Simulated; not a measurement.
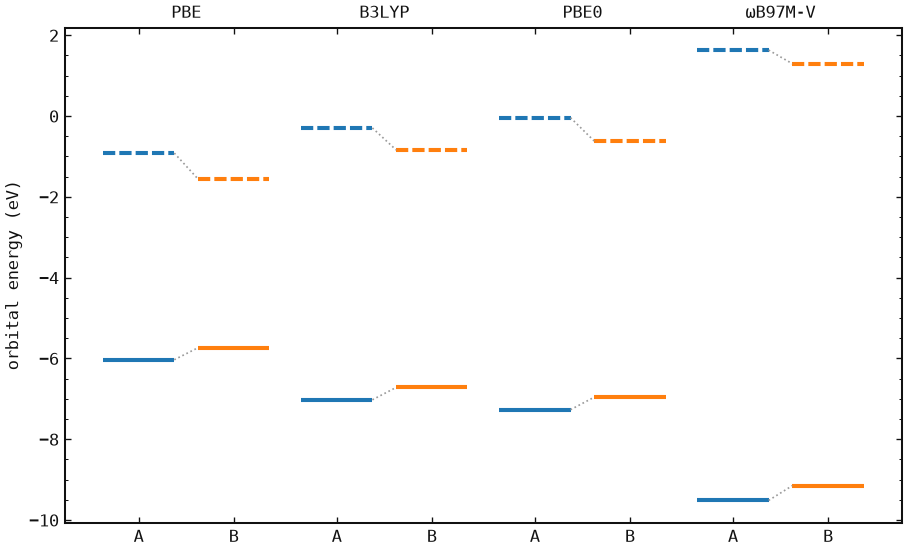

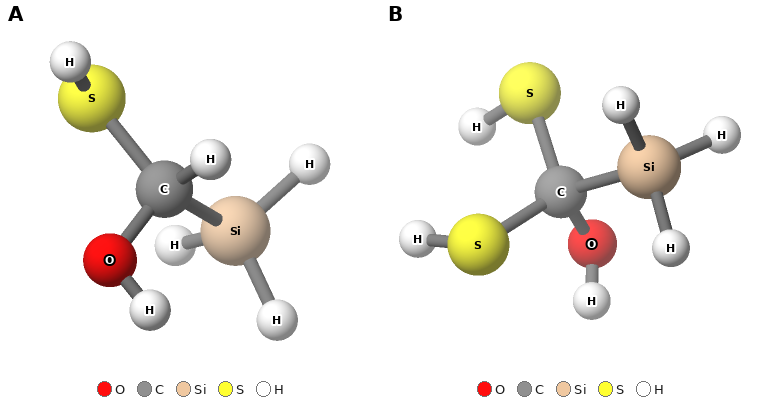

One change: A, CH₆OSSi (SMILES O[C@@H]([SiH3])S), becomes B, CH₆OS₂Si (SMILES OC([SiH3])(S)S). H on C is replaced by SH. HOMO (solid) and LUMO (dashed) computed in def2-TZVPP at PBE0-D4/def2-TZVP geometries, both minima by their frequencies, gas phase. Empty levels above zero depend strongly on the basis.

Q: What does the change do to HOMO and LUMO?

A: PBE: the HOMO rises by 0.30 eV, the LUMO falls by 0.64 eV, and the separation goes from 5.11 to 4.18 eV. B3LYP: the HOMO rises by 0.31 eV, the LUMO falls by 0.55 eV, and the separation goes from 6.73 to 5.88 eV. PBE0: the HOMO rises by 0.31 eV, the LUMO falls by 0.58 eV, and the separation goes from 7.23 to 6.34 eV. ωB97M-V: the HOMO rises by 0.37 eV, the LUMO falls by 0.34 eV, and the separation goes from 11.15 to 10.44 eV.

Q: Do the functionals agree on the effect?

A: They agree on the direction for both levels; the HOMO shift lies between 0.30 and 0.37 eV and the LUMO shift between −0.64 and −0.34 eV, while the separations themselves differ by up to 6.3 eV between functionals.
